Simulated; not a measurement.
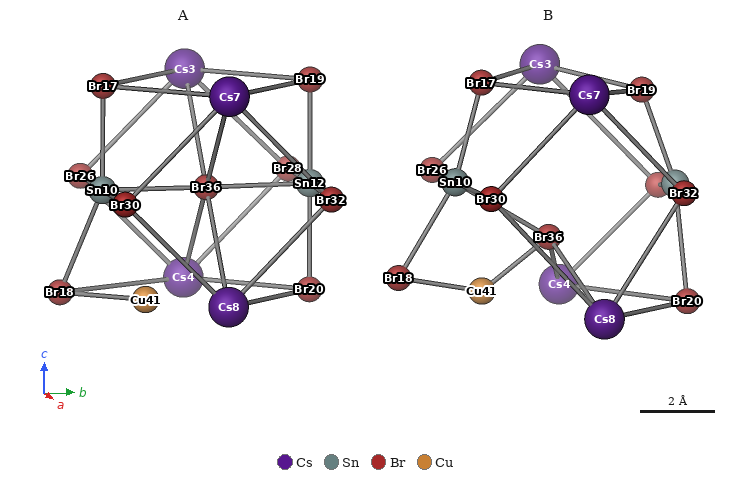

Two geometries of a defect cell of composition Cs8Sn8Br24Cu, drawn at one scale. One is the start of a relaxation, the other its converged end. Style: ball-and-stick. Shown: the atoms within 5.0 Å of the atom that moves most (axes of the cell of the calculation (origin shifted)), slightly off an axis.

Level of theory: DFT, PBEsol, PAW, plane waves. Settings: plane-wave cutoff 420 eV; k-point mesh 1 × 1 × 1; mesh shifted by (0.25, 0.25, 0.25); collinear spin; atoms relaxed in a fixed cell; force threshold 0.03 eV/Å; at most 80 steps.

> Which one is relaxed?

Structure B is the relaxed one. After 36 geometry steps the energy has fallen by 2.586 eV per cell of the calculation. Largest force component: 2.9 eV/Å at the start, 0.018 eV/Å at the end. The forces were under the threshold at step 27, but the run went on from there. The largest move is that of Br36, 1.49 Å roughly along [0 −1 −2]. Largest moves by element: Br 1.49 Å, Cu 1.18 Å, Cs 0.58 Å, Sn 0.51 Å. The cell doesn't change. Among the contacts that change: Cs4–Br18 4.278 → 5.957 Å, Cs8–Cu41 2.666 → 4.066 Å, Br36–Cu41 3.573 → 2.344 Å, Cs3–Br36 4.059 → 5.206 Å. New bonds form: Br36–Cu41 (3.57 → 2.34 Å). Bonds break: Cs4–Br18 (4.28 → 5.96 Å), Sn12–Br36 (2.87 → 3.74 Å). Among the angles between lasting bonds that change: Cs4–Br36–Sn10 90.0° → 119.7°, Cs8–Br36–Sn10 90.4° → 116.8°, Cs4–Br36–Cs8 89.6° → 112.3°.

The run behind this (41 atoms in its input, 3 SCF iterations) took 74 s of wall time on one NVIDIA GB300 GPU, with 8 threads of Arm Neoverse V2. Command: `dft run in.yaml --threads 8 --pin off --max-ram 118750MiB --runs-dir r --events-out ev --progress --plain --backend cuda --devices 0,`. The host was shared, and the program was a development build.
